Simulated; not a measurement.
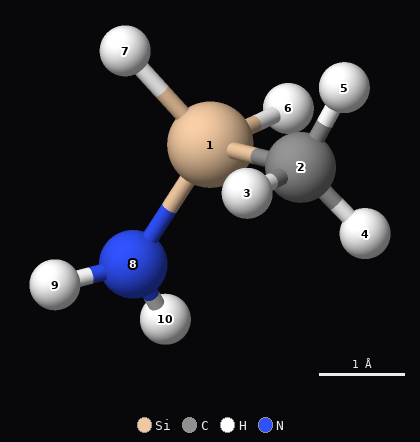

**Figure 1.** The structure as given in the input (ball-and-stick view, seen at an oblique angle; atoms are numbered from 1 in the order of the input). Bond lengths as drawn: C–H 1.10 Å, C–Si 1.92 Å, H–N 1.01 Å, H–Si 1.52 Å and N–Si 1.78 Å.

**Molecular dynamics, with input and output: CH$_{7}$NSi (part 1 of 4)**

System: CH$_{7}$NSi.
Method: RKS PBE-D4/6-31G.

It belongs to a series of runs on one base structure; here: dynamics from the start. Figures and captions count atoms from 1; the log counts them from 0 in places.

### Input file
```yaml
crystal:
  periodic: [false, false, false]
  atoms:
    - { symbol: Si, position_ang: [-0.13642, -0.019309, 0.019601] }
    - { symbol: C, position_ang: [0.09086, -0.007336, 1.924862] }
    - { symbol: H, position_ang: [-0.876999, -0.134448, 2.438287] }
    - { symbol: H, position_ang: [0.762848, -0.820997, 2.245252] }
    - { symbol: H, position_ang: [0.530157, 0.954454, 2.24389] }
    - { symbol: H, position_ang: [1.225894, 0.167396, -0.627317] }
    - { symbol: H, position_ang: [-1.045043, 1.140351, -0.356589] }
    - { symbol: "N", position_ang: [-0.835075, -1.494449, -0.679779] }
    - { symbol: H, position_ang: [-1.834983, -1.648347, -0.755265] }
    - { symbol: H, position_ang: [-0.263439, -2.266814, -1.005242] }
basis:
  gaussian: { orbitals: "6-31G" }
hamiltonian:
  xc: pbe
  dispersion: d4
md:
  timestep: 0.5
  n_steps: 250
  ensemble: nvt_langevin
  temperature: 1500.0
  initial_velocities: maxwell_boltzmann
  seed: 185127
  friction: 0.05
  temperature_schedule:
    - { n_steps: 62, end_temperature: 1500.0 }
    - { n_steps: 188, end_temperature: 3000.0 }
```

Run on 1 thread of Arm Neoverse V1, 24 GiB of memory available, shared host.

Run as:
```bash
dft run input.yaml --threads 1 --pin off --max-ram 2048MiB --backend cpu --events-out ev --progress --plain --runs-dir out
```

### Output
```
Engine: dft, aarch64-unknown-linux-gnu
Functional definition: PBE
  parameter kappa = 0.804
  parameter beta = 0.06672455060314922
  exchange = pbe_x(kappa = kappa, mu = beta*pi^2/3)
  correlation = pbe_c(beta = beta)
664 factors; integrals over basis functions are off by at most 1.7e-4 eV
mean field evaluation 1: about -10497.9876 eV, gradient 7.3e1 eV
mean field evaluation 2: about -10467.0080 eV, gradient 1.2e2 eV
mean field evaluation 4: about -10509.3703 eV, gradient 1.1e1 eV
mean field evaluation 8: about -10509.6787 eV, gradient 1.9e-1 eV
mean field -10509.67888828 eV, -386.2235754280 hartree, gradient 1.9e-5 eV, S^2 0.000000; 0 other end points of the search recorded, 0 dependent functions left out
the calculation of the forces begins
reference -10509.67891805 eV, -386.2235765222 hartree; 17, 17 occupied and 28, 28 virtual orbitals, 664 factors
md step     0: t =     0.00 fs  T =  1350.0 K (target 1500.0 K)  F+E_penalty+E_count = -10509.83016010 eV  E_kin = 1.745010 eV  (23 SCF iters)
these checks for a lower state are left out or cut short: starts, cluster_reference, orbital_swaps, neighbouring_geometries, increment
664 factors; integrals over basis functions are off by at most 1.8e-4 eV
mean field evaluation 16: about -10509.6081 eV, gradient 2.1e0 eV
mean field -10509.62128261 eV, -386.2214584588 hartree, gradient 3.8e-5 eV, S^2 0.000000; 0 other end points of the search recorded, 0 dependent functions left out
the calculation of the forces begins
reference -10509.62131234 eV, -386.2214595512 hartree; 17, 17 occupied and 28, 28 virtual orbitals, 664 factors
md step     1: t =     0.50 fs  T =  1342.3 K (target 1500.0 K)  F+E_penalty+E_count = -10509.77257469 eV  E_kin = 1.735094 eV  (22 SCF iters, 3 dispersion substeps)
[... from here on the SCF iterations and repeated set-up lines of each step are left out, up to the last step ...]
md step     2: t =     1.00 fs  T =  1269.0 K (target 1500.0 K)  F+E_penalty+E_count = -10509.61150412 eV  E_kin = 1.640355 eV  (22 SCF iters, 3 dispersion substeps)
md step     3: t =     1.50 fs  T =  1049.4 K (target 1500.0 K)  F+E_penalty+E_count = -10509.40664669 eV  E_kin = 1.356390 eV  (23 SCF iters, 3 dispersion substeps)
md step     4: t =     2.00 fs  T =  1006.8 K (target 1500.0 K)  F+E_penalty+E_count = -10509.21772882 eV  E_kin = 1.301403 eV  (23 SCF iters, 3 dispersion substeps)
md step     5: t =     2.50 fs  T =  1013.6 K (target 1500.0 K)  F+E_penalty+E_count = -10509.07858577 eV  E_kin = 1.310241 eV  (23 SCF iters, 3 dispersion substeps)
md step     6: t =     3.00 fs  T =  1006.5 K (target 1500.0 K)  F+E_penalty+E_count = -10509.02233027 eV  E_kin = 1.301059 eV  (23 SCF iters, 3 dispersion substeps)
md step     7: t =     3.50 fs  T =   970.8 K (target 1500.0 K)  F+E_penalty+E_count = -10509.01953245 eV  E_kin = 1.254842 eV  (23 SCF iters, 3 dispersion substeps)
md step     8: t =     4.00 fs  T =   798.8 K (target 1500.0 K)  F+E_penalty+E_count = -10509.00130978 eV  E_kin = 1.032534 eV  (23 SCF iters, 3 dispersion substeps)
md step     9: t =     4.50 fs  T =   809.6 K (target 1500.0 K)  F+E_penalty+E_count = -10508.95588630 eV  E_kin = 1.046450 eV  (23 SCF iters, 3 dispersion substeps)
md step    10: t =     5.00 fs  T =   780.8 K (target 1500.0 K)  F+E_penalty+E_count = -10508.90503821 eV  E_kin = 1.009297 eV  (23 SCF iters, 3 dispersion substeps)
md step    11: t =     5.50 fs  T =   754.9 K (target 1500.0 K)  F+E_penalty+E_count = -10508.87132069 eV  E_kin = 0.975807 eV  (23 SCF iters, 3 dispersion substeps)
md step    12: t =     6.00 fs  T =   876.5 K (target 1500.0 K)  F+E_penalty+E_count = -10508.83820033 eV  E_kin = 1.133002 eV  (23 SCF iters, 3 dispersion substeps)
md step    13: t =     6.50 fs  T =  1019.3 K (target 1500.0 K)  F+E_penalty+E_count = -10508.82755205 eV  E_kin = 1.317507 eV  (23 SCF iters, 3 dispersion substeps)
md step    14: t =     7.00 fs  T =  1201.8 K (target 1500.0 K)  F+E_penalty+E_count = -10508.83341434 eV  E_kin = 1.553397 eV  (22 SCF iters, 3 dispersion substeps)
md step    15: t =     7.50 fs  T =  1272.5 K (target 1500.0 K)  F+E_penalty+E_count = -10508.80876711 eV  E_kin = 1.644831 eV  (23 SCF iters, 3 dispersion substeps)
md step    16: t =     8.00 fs  T =  1241.5 K (target 1500.0 K)  F+E_penalty+E_count = -10508.73337384 eV  E_kin = 1.604780 eV  (23 SCF iters, 3 dispersion substeps)
md step    17: t =     8.50 fs  T =  1080.3 K (target 1500.0 K)  F+E_penalty+E_count = -10508.61933641 eV  E_kin = 1.396440 eV  (22 SCF iters, 3 dispersion substeps)
md step    18: t =     9.00 fs  T =   876.9 K (target 1500.0 K)  F+E_penalty+E_count = -10508.50280449 eV  E_kin = 1.133459 eV  (22 SCF iters, 3 dispersion substeps)
md step    19: t =     9.50 fs  T =   733.8 K (target 1500.0 K)  F+E_penalty+E_count = -10508.44154343 eV  E_kin = 0.948556 eV  (22 SCF iters, 3 dispersion substeps)
md step    20: t =    10.00 fs  T =   883.5 K (target 1500.0 K)  F+E_penalty+E_count = -10508.45243160 eV  E_kin = 1.141969 eV  (25 SCF iters, 3 dispersion substeps)
md step    21: t =    10.50 fs  T =   952.5 K (target 1500.0 K)  F+E_penalty+E_count = -10508.50857676 eV  E_kin = 1.231161 eV  (22 SCF iters, 3 dispersion substeps)
md step    22: t =    11.00 fs  T =  1050.3 K (target 1500.0 K)  F+E_penalty+E_count = -10508.58992913 eV  E_kin = 1.357588 eV  (22 SCF iters, 3 dispersion substeps)
md step    23: t =    11.50 fs  T =  1172.0 K (target 1500.0 K)  F+E_penalty+E_count = -10508.61318567 eV  E_kin = 1.514945 eV  (23 SCF iters, 3 dispersion substeps)
md step    24: t =    12.00 fs  T =  1194.4 K (target 1500.0 K)  F+E_penalty+E_count = -10508.56200551 eV  E_kin = 1.543847 eV  (23 SCF iters, 3 dispersion substeps)
md step    25: t =    12.50 fs  T =  1130.1 K (target 1500.0 K)  F+E_penalty+E_count = -10508.48662397 eV  E_kin = 1.460719 eV  (22 SCF iters, 3 dispersion substeps)
md step    26: t =    13.00 fs  T =  1151.3 K (target 1500.0 K)  F+E_penalty+E_count = -10508.43148492 eV  E_kin = 1.488166 eV  (22 SCF iters, 3 dispersion substeps)
md step    27: t =    13.50 fs  T =  1293.6 K (target 1500.0 K)  F+E_penalty+E_count = -10508.41584279 eV  E_kin = 1.672148 eV  (22 SCF iters, 3 dispersion substeps)
md step    28: t =    14.00 fs  T =  1294.7 K (target 1500.0 K)  F+E_penalty+E_count = -10508.42966919 eV  E_kin = 1.673518 eV  (23 SCF iters, 3 dispersion substeps)
md step    29: t =    14.50 fs  T =  1263.0 K (target 1500.0 K)  F+E_penalty+E_count = -10508.47240989 eV  E_kin = 1.632538 eV  (23 SCF iters, 3 dispersion substeps)
md step    30: t =    15.00 fs  T =  1241.2 K (target 1500.0 K)  F+E_penalty+E_count = -10508.52073159 eV  E_kin = 1.604322 eV  (22 SCF iters, 3 dispersion substeps)
md step    31: t =    15.50 fs  T =  1181.0 K (target 1500.0 K)  F+E_penalty+E_count = -10508.54952565 eV  E_kin = 1.526533 eV  (21 SCF iters, 3 dispersion substeps)
md step    32: t =    16.00 fs  T =  1104.9 K (target 1500.0 K)  F+E_penalty+E_count = -10508.56766645 eV  E_kin = 1.428213 eV  (22 SCF iters, 3 dispersion substeps)
md step    33: t =    16.50 fs  T =  1059.0 K (target 1500.0 K)  F+E_penalty+E_count = -10508.59343583 eV  E_kin = 1.368914 eV  (23 SCF iters, 3 dispersion substeps)
md step    34: t =    17.00 fs  T =  1171.6 K (target 1500.0 K)  F+E_penalty+E_count = -10508.63573683 eV  E_kin = 1.514359 eV  (23 SCF iters, 3 dispersion substeps)
md step    35: t =    17.50 fs  T =  1163.0 K (target 1500.0 K)  F+E_penalty+E_count = -10508.69521038 eV  E_kin = 1.503298 eV  (23 SCF iters, 3 dispersion substeps)
md step    36: t =    18.00 fs  T =  1381.1 K (target 1500.0 K)  F+E_penalty+E_count = -10508.76625687 eV  E_kin = 1.785272 eV  (23 SCF iters, 3 dispersion substeps)
md step    37: t =    18.50 fs  T =  1237.5 K (target 1500.0 K)  F+E_penalty+E_count = -10508.81821904 eV  E_kin = 1.599571 eV  (23 SCF iters, 3 dispersion substeps)
md step    38: t =    19.00 fs  T =  1110.4 K (target 1500.0 K)  F+E_penalty+E_count = -10508.82002873 eV  E_kin = 1.435258 eV  (23 SCF iters, 3 dispersion substeps)
md step    39: t =    19.50 fs  T =   999.1 K (target 1500.0 K)  F+E_penalty+E_count = -10508.79233788 eV  E_kin = 1.291435 eV  (23 SCF iters, 3 dispersion substeps)
md step    40: t =    20.00 fs  T =   977.1 K (target 1500.0 K)  F+E_penalty+E_count = -10508.74434123 eV  E_kin = 1.263055 eV  (22 SCF iters, 3 dispersion substeps)
md step    41: t =    20.50 fs  T =   911.6 K (target 1500.0 K)  F+E_penalty+E_count = -10508.68079677 eV  E_kin = 1.178371 eV  (22 SCF iters, 3 dispersion substeps)
md step    42: t =    21.00 fs  T =  1015.6 K (target 1500.0 K)  F+E_penalty+E_count = -10508.64971747 eV  E_kin = 1.312772 eV  (22 SCF iters, 3 dispersion substeps)
md step    43: t =    21.50 fs  T =   996.5 K (target 1500.0 K)  F+E_penalty+E_count = -10508.67774610 eV  E_kin = 1.288104 eV  (25 SCF iters, 3 dispersion substeps)
md step    44: t =    22.00 fs  T =  1172.8 K (target 1500.0 K)  F+E_penalty+E_count = -10508.74418413 eV  E_kin = 1.515898 eV  (22 SCF iters, 3 dispersion substeps)
md step    45: t =    22.50 fs  T =  1348.2 K (target 1500.0 K)  F+E_penalty+E_count = -10508.84288110 eV  E_kin = 1.742732 eV  (22 SCF iters, 3 dispersion substeps)
md step    46: t =    23.00 fs  T =  1467.3 K (target 1500.0 K)  F+E_penalty+E_count = -10508.94086924 eV  E_kin = 1.896694 eV  (22 SCF iters, 3 dispersion substeps)
md step    47: t =    23.50 fs  T =  1495.1 K (target 1500.0 K)  F+E_penalty+E_count = -10508.94874744 eV  E_kin = 1.932600 eV  (22 SCF iters, 3 dispersion substeps)
md step    48: t =    24.00 fs  T =  1422.3 K (target 1500.0 K)  F+E_penalty+E_count = -10508.87050519 eV  E_kin = 1.838493 eV  (22 SCF iters, 3 dispersion substeps)
md step    49: t =    24.50 fs  T =  1371.2 K (target 1500.0 K)  F+E_penalty+E_count = -10508.79513310 eV  E_kin = 1.772385 eV  (22 SCF iters, 3 dispersion substeps)
md step    50: t =    25.00 fs  T =  1297.8 K (target 1500.0 K)  F+E_penalty+E_count = -10508.76299254 eV  E_kin = 1.677497 eV  (23 SCF iters, 3 dispersion substeps)
md step    51: t =    25.50 fs  T =  1432.1 K (target 1500.0 K)  F+E_penalty+E_count = -10508.78109527 eV  E_kin = 1.851079 eV  (22 SCF iters, 3 dispersion substeps)
md step    52: t =    26.00 fs  T =  1428.2 K (target 1500.0 K)  F+E_penalty+E_count = -10508.82507960 eV  E_kin = 1.846138 eV  (22 SCF iters, 3 dispersion substeps)
md step    53: t =    26.50 fs  T =  1447.4 K (target 1500.0 K)  F+E_penalty+E_count = -10508.84636501 eV  E_kin = 1.870960 eV  (22 SCF iters, 3 dispersion substeps)
md step    54: t =    27.00 fs  T =  1527.2 K (target 1500.0 K)  F+E_penalty+E_count = -10508.82622604 eV  E_kin = 1.974088 eV  (22 SCF iters, 3 dispersion substeps)
md step    55: t =    27.50 fs  T =  1549.4 K (target 1500.0 K)  F+E_penalty+E_count = -10508.75892184 eV  E_kin = 2.002762 eV  (22 SCF iters, 3 dispersion substeps)
md step    56: t =    28.00 fs  T =  1773.5 K (target 1500.0 K)  F+E_penalty+E_count = -10508.64823470 eV  E_kin = 2.292401 eV  (22 SCF iters, 3 dispersion substeps)
md step    57: t =    28.50 fs  T =  1477.0 K (target 1500.0 K)  F+E_penalty+E_count = -10508.53124059 eV  E_kin = 1.909133 eV  (22 SCF iters, 3 dispersion substeps)
md step    58: t =    29.00 fs  T =  1397.4 K (target 1500.0 K)  F+E_penalty+E_count = -10508.44780723 eV  E_kin = 1.806270 eV  (23 SCF iters, 3 dispersion substeps)
md step    59: t =    29.50 fs  T =  1154.2 K (target 1500.0 K)  F+E_penalty+E_count = -10508.39155285 eV  E_kin = 1.491941 eV  (23 SCF iters, 3 dispersion substeps)
md step    60: t =    30.00 fs  T =  1170.3 K (target 1500.0 K)  F+E_penalty+E_count = -10508.38791755 eV  E_kin = 1.512777 eV  (24 SCF iters, 3 dispersion substeps)
md step    61: t =    30.50 fs  T =  1217.1 K (target 1500.0 K)  F+E_penalty+E_count = -10508.42291107 eV  E_kin = 1.573279 eV  (23 SCF iters, 3 dispersion substeps)
md step    62: t =    31.00 fs  T =  1468.2 K (target 1500.0 K)  F+E_penalty+E_count = -10508.48677057 eV  E_kin = 1.897830 eV  (23 SCF iters, 3 dispersion substeps)
md step    63: t =    31.50 fs  T =  1673.4 K (target 1504.0 K)  F+E_penalty+E_count = -10508.55626228 eV  E_kin = 2.163005 eV  (23 SCF iters, 3 dispersion substeps)
md step    64: t =    32.00 fs  T =  1894.2 K (target 1512.0 K)  F+E_penalty+E_count = -10508.57925397 eV  E_kin = 2.448420 eV  (23 SCF iters, 3 dispersion substeps)
md step    65: t =    32.50 fs  T =  1898.4 K (target 1519.9 K)  F+E_penalty+E_count = -10508.54907659 eV  E_kin = 2.453850 eV  (23 SCF iters, 3 dispersion substeps)
md step    66: t =    33.00 fs  T =  1898.1 K (target 1527.9 K)  F+E_penalty+E_count = -10508.47227536 eV  E_kin = 2.453517 eV  (24 SCF iters, 3 dispersion substeps)
md step    67: t =    33.50 fs  T =  1926.6 K (target 1535.9 K)  F+E_penalty+E_count = -10508.39462827 eV  E_kin = 2.490341 eV  (23 SCF iters, 3 dispersion substeps)
md step    68: t =    34.00 fs  T =  1959.1 K (target 1543.9 K)  F+E_penalty+E_count = -10508.36727149 eV  E_kin = 2.532383 eV  (23 SCF iters, 3 dispersion substeps)
md step    69: t =    34.50 fs  T =  1941.0 K (target 1551.9 K)  F+E_penalty+E_count = -10508.42077410 eV  E_kin = 2.508971 eV  (23 SCF iters, 3 dispersion substeps)
md step    70: t =    35.00 fs  T =  1823.5 K (target 1559.8 K)  F+E_penalty+E_count = -10508.50271435 eV  E_kin = 2.357023 eV  (23 SCF iters, 3 dispersion substeps)
md step    71: t =    35.50 fs  T =  1844.4 K (target 1567.8 K)  F+E_penalty+E_count = -10508.50841777 eV  E_kin = 2.384014 eV  (24 SCF iters, 3 dispersion substeps)
md step    72: t =    36.00 fs  T =  1724.7 K (target 1575.8 K)  F+E_penalty+E_count = -10508.38335841 eV  E_kin = 2.229386 eV  (23 SCF iters, 3 dispersion substeps)
md step    73: t =    36.50 fs  T =  1505.7 K (target 1583.8 K)  F+E_penalty+E_count = -10508.19288224 eV  E_kin = 1.946254 eV  (23 SCF iters, 3 dispersion substeps)
md step    74: t =    37.00 fs  T =  1444.7 K (target 1591.8 K)  F+E_penalty+E_count = -10508.00835024 eV  E_kin = 1.867466 eV  (24 SCF iters, 3 dispersion substeps)
md step    75: t =    37.50 fs  T =  1338.3 K (target 1599.7 K)  F+E_penalty+E_count = -10507.90553543 eV  E_kin = 1.729833 eV  (23 SCF iters, 3 dispersion substeps)
md step    76: t =    38.00 fs  T =  1688.1 K (target 1607.7 K)  F+E_penalty+E_count = -10507.89105531 eV  E_kin = 2.182086 eV  (24 SCF iters, 3 dispersion substeps)
md step    77: t =    38.50 fs  T =  1499.4 K (target 1615.7 K)  F+E_penalty+E_count = -10507.89998459 eV  E_kin = 1.938110 eV  (24 SCF iters, 3 dispersion substeps)
md step    78: t =    39.00 fs  T =  1550.4 K (target 1623.7 K)  F+E_penalty+E_count = -10507.90853114 eV  E_kin = 2.003997 eV  (24 SCF iters, 3 dispersion substeps)
md step    79: t =    39.50 fs  T =  1570.4 K (target 1631.6 K)  F+E_penalty+E_count = -10507.91815511 eV  E_kin = 2.029879 eV  (24 SCF iters, 3 dispersion substeps)
md step    80: t =    40.00 fs  T =  1697.9 K (target 1639.6 K)  F+E_penalty+E_count = -10507.97509590 eV  E_kin = 2.194678 eV  (24 SCF iters, 3 dispersion substeps)
md step    81: t =    40.50 fs  T =  1991.6 K (target 1647.6 K)  F+E_penalty+E_count = -10508.05226135 eV  E_kin = 2.574396 eV  (23 SCF iters, 3 dispersion substeps)
md step    82: t =    41.00 fs  T =  2181.0 K (target 1655.6 K)  F+E_penalty+E_count = -10508.07974528 eV  E_kin = 2.819222 eV  (23 SCF iters, 3 dispersion substeps)
md step    83: t =    41.50 fs  T =  2151.5 K (target 1663.6 K)  F+E_penalty+E_count = -10508.03284288 eV  E_kin = 2.780990 eV  (23 SCF iters, 3 dispersion substeps)
md step    84: t =    42.00 fs  T =  1731.9 K (target 1671.5 K)  F+E_penalty+E_count = -10507.90336956 eV  E_kin = 2.238599 eV  (23 SCF iters, 3 dispersion substeps)
md step    85: t =    42.50 fs  T =  1758.5 K (target 1679.5 K)  F+E_penalty+E_count = -10507.70094293 eV  E_kin = 2.273032 eV  (23 SCF iters, 3 dispersion substeps)
md step    86: t =    43.00 fs  T =  1610.9 K (target 1687.5 K)  F+E_penalty+E_count = -10507.52135099 eV  E_kin = 2.082244 eV  (23 SCF iters, 3 dispersion substeps)
md step    87: t =    43.50 fs  T =  1375.2 K (target 1695.5 K)  F+E_penalty+E_count = -10507.42709350 eV  E_kin = 1.777621 eV  (24 SCF iters, 3 dispersion substeps)
```

Run time: the PBE-D4/6-31G dynamics run behind this (10 atoms in its input) took 7 min on one thread of Arm Neoverse V1. The machine was shared, and the program was a development build.
